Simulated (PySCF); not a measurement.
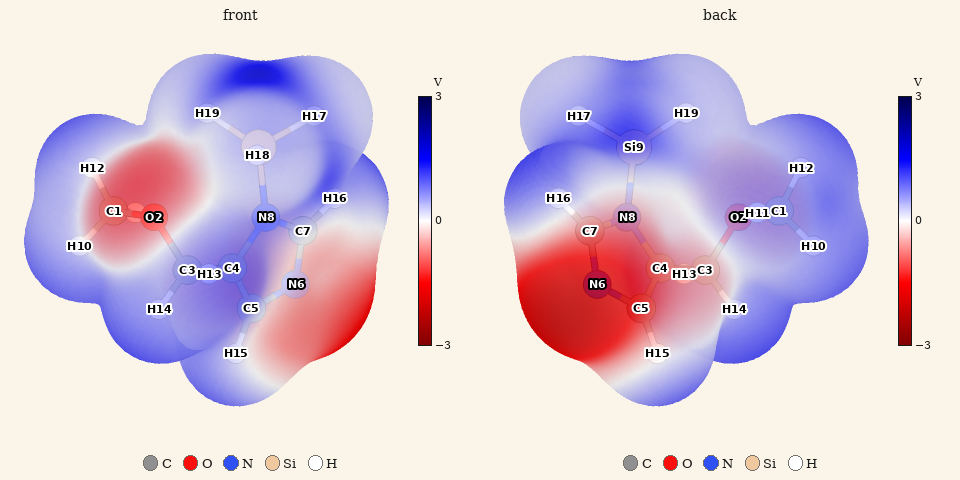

Figure 1: C5H10N2OSi. The molecular electrostatic potential painted on the density surface at 0.002 e/bohr³, seen from the front and from behind; red is negative and blue positive.

Geometry: PBE0-D3(BJ)/def2-SVP.

All numbers below come from PBE0/pcSseg-1, SCF density, gas phase, non-relativistic in PySCF 2.14.0.

```xyz
19

C    -1.5078    0.0260    0.3237
O    -0.6174   -0.5227   -0.6100
C    -0.3938    0.2952   -1.7343
C     0.4459    1.4754   -1.3885
C     0.3975    2.8070   -1.7209
N     1.4428    3.4825   -1.1503
C     2.1066    2.5825   -0.4765
N     1.5586    1.3266   -0.5764
Si    2.0996   -0.1422    0.2874
H    -2.5172    0.1484   -0.1117
H    -1.1682    1.0112    0.6937
H    -1.5702   -0.6707    1.1702
H     0.1156   -0.3506   -2.4690
H    -1.3421    0.6326   -2.1920
H    -0.3371    3.3076   -2.3515
H     3.0024    2.7692    0.1176
H     3.4830    0.2125    0.7190
H     2.1399   -1.2981   -0.6440
H     1.2733   -0.4141    1.4933
```

Describe the electrostatic potential map.

Answer. The most negative region (about −2.2 V) lies over N6, the most positive (about +1.6 V) over Si9. N6 is a likely acceptor of a hydrogen bond.

What dipole moment does the calculation give?

Answer. Its dipole moment is 2.86 D.

Timing: the PBE0/pcSseg-1 NMR shielding run behind this (19 atoms in its input) took 83 s (wall time) on one thread of Arm Neoverse N1, with a peak memory of 0.98 GiB. The host was shared with other jobs, which can slow a run.
